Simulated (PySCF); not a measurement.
Run report: C3H9F2Si2, EPR calculation

The run: EPR calculation of C3H9F2Si2, multiplicity 2, SMILES C[C]([SiH2][SiH3])C(F)F. Method and program: UKS B3LYP, pcH-1 on C F H Si, non-relativistic, mean-field spin-orbit, GIAO (PySCF 2.14.0).

It belongs to a series of runs on one base structure; here: H added to sp2 C.

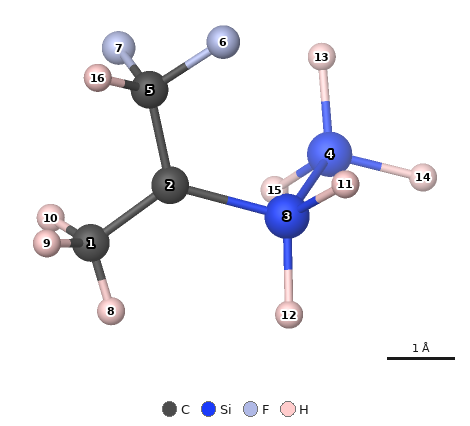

**Figure 1.** The structure (ball-and-stick view, seen at an oblique angle; atoms are numbered from 1 in the order of the input).

The input
```
{"job": {"kind": "epr", "basis": "pcH-1"}, "charge": 0, "multiplicity": 2}
C     -1.338270    -1.428875    -0.762040
C     -0.834952    -0.379050     0.160220
Si     0.765688    -0.445281     1.073897
Si     2.379260     0.799638    -0.075135
C     -1.518615     0.924434     0.044366
F     -1.117428     1.800001     1.003188
F     -1.227394     1.561747    -1.148371
H     -0.756819    -2.340343    -0.661473
H     -2.386595    -1.657233    -0.549715
H     -1.295521    -1.095198    -1.803489
H      0.572887     0.079603     2.430203
H      1.106698    -1.870833     1.178959
H      1.989211     2.196560    -0.247795
H      3.647044     0.768805     0.661174
H      2.627423     0.231121    -1.403548
H     -2.620214     0.863847     0.088147
```

The first line tells a small driver script what to run in PySCF; the rest is the geometry in Å.

Machine: 1 CPU thread, shared host.

Launch command:
```bash
OMP_NUM_THREADS=1 python <driver script> task.json out
```

Output
```
UKS, coarse grid
  cycle   1  E = -898.30185824  |g| = 5.36e-01
  cycle   2  E = -898.20651318  |g| = 7.96e-01
  cycle   3  E = -898.39547628  |g| = 6.04e-02
  cycle   4  E = -898.39631065  |g| = 3.69e-02
  cycle   5  E = -898.39695866  |g| = 7.15e-03
  cycle   6  E = -898.39698716  |g| = 2.61e-03
  cycle   7  E = -898.39699000  |g| = 1.25e-03
  cycle   8  E = -898.39699047  |g| = 4.96e-04
UKS, final grid
  cycle   1  E = -898.39698223  |g| = 7.48e-04
  cycle   2  E = -898.39698198  |g| = 1.18e-03
  cycle   3  E = -898.39698242  |g| = 6.31e-05
  cycle   4  E = -898.39698242  |g| = 1.61e-05
E = -898.39698242 Eh   <S^2> = 0.7539 (exact 0.7500)
g shifts (ppm)      1          2          3
  rmc          -150       -150       -150
  gc             -1         46         21
  oz_so          21        177        806
  total        -131         72        676
hyperfine (MHz)  atom isotope    a_iso     a_fc   dipolar eigenvalues
    0   13C     -29.13     -29.14     -2.78      0.57      2.21
    1   13C      92.81      92.88    -73.18    -72.41    145.59
    2  29Si      45.32      45.40     -2.22      0.48      1.74
    3  29Si     -63.72     -63.80    -14.61      6.86      7.75
    4   13C     -19.68     -19.67     -2.21      0.10      2.11
    5   19F      -6.29      -6.23    -16.40     -5.45     21.84
    6   19F     197.09     196.50    -81.17    -78.13    159.30
    7    1H       2.21       2.21     -4.41     -3.62      8.03
    8    1H      97.59      97.59     -5.02     -3.79      8.81
    9    1H     118.15     118.15     -5.11     -2.86      7.97
   10    1H      48.36      48.36     -3.08     -2.05      5.13
   11    1H       4.21       4.21     -3.04     -2.48      5.53
   12    1H      -1.86      -1.86     -1.72     -0.83      2.55
   13    1H      20.80      20.80     -1.51     -0.42      1.93
   14    1H      -2.40      -2.40     -1.76     -0.88      2.64
   15    1H      34.54      34.54     -5.78     -2.96      8.74
```

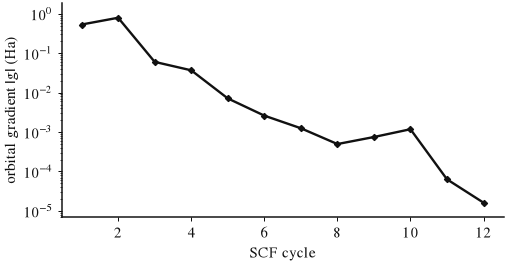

**Figure 2.** Convergence of the self-consistent field: orbital gradient |g| against the SCF cycle. All cycles printed in the log are drawn one after another.

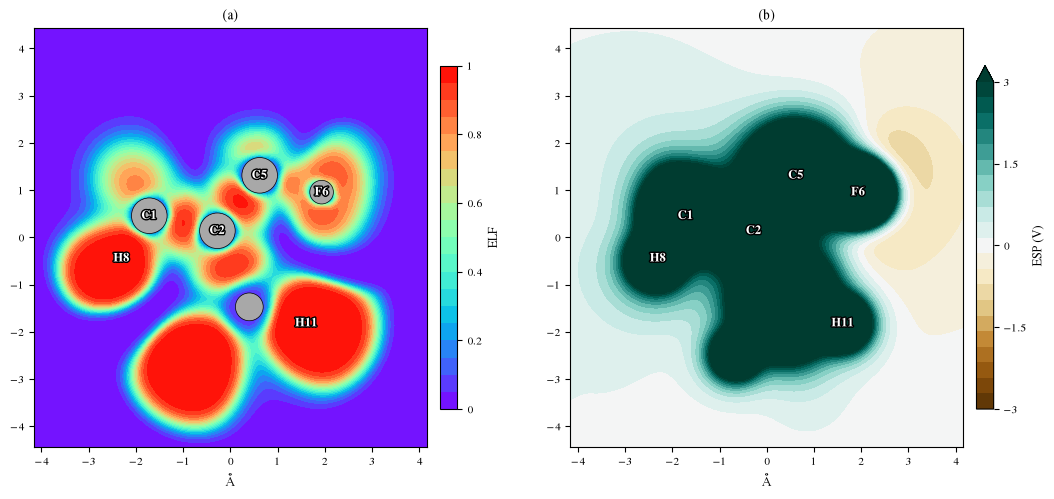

**Figure 3.** (a) electron localisation function; (b) molecular electrostatic potential on the plane of atoms C2, C5 and F6. Grey discs, where drawn, cover atomic cores. The section cuts through C, F and H sites. C–H (1.09 Å): the ELF climbs to about 1 towards the hydrogen, as it does in any bond to H (a covalent bond by its length).

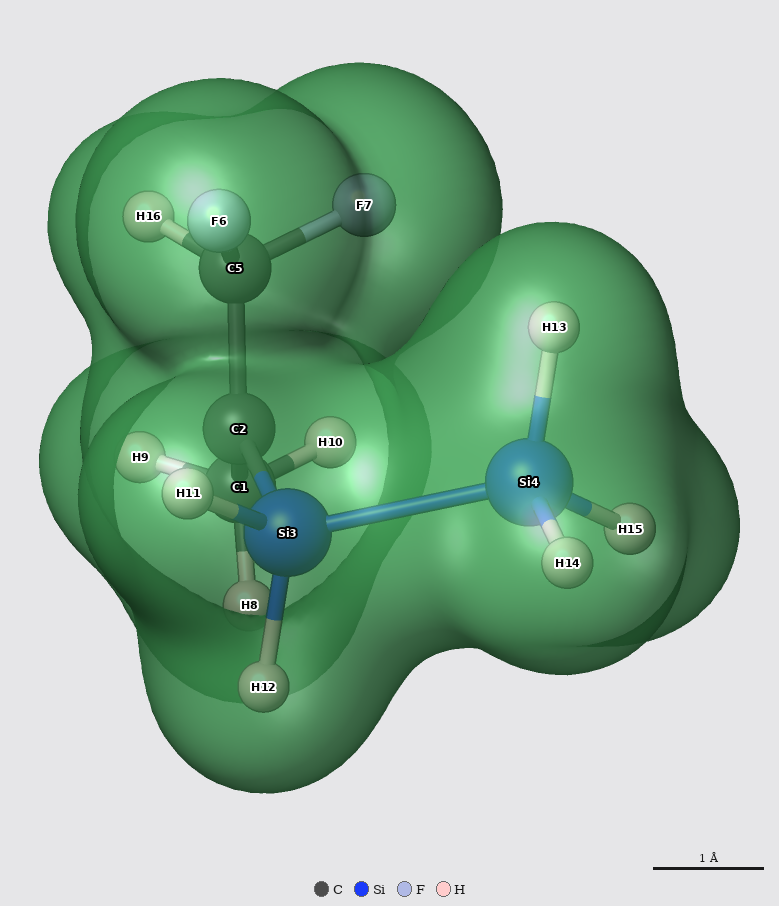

**Figure 4.** Isosurface of the total electron density at 0.05 e/Å³ (green), seen at an oblique angle. At this value the surface is in one piece. On the grid the lowest density along these lines, outside the cores, is 1.8 e/Å³ (C–F, 1.36 Å), 1.9 e/Å³ (C–C, 1.48 Å), 0.81 e/Å³ (C–Si, 1.84 Å) and 0.65 e/Å³ (Si–Si, 2.34 Å).

Results in brief

| quantity | value |
| --- | --- |
| outcome | converged |
| total energy | −898.396982 hartree |
| ⟨S²⟩ | 0.754 |
| isotropic g | 2.0025 |
| wall time | 78 s |
| peak memory | 0.97 GiB |

Hardware used: one thread of Arm Neoverse V2. The machine was shared with other jobs.
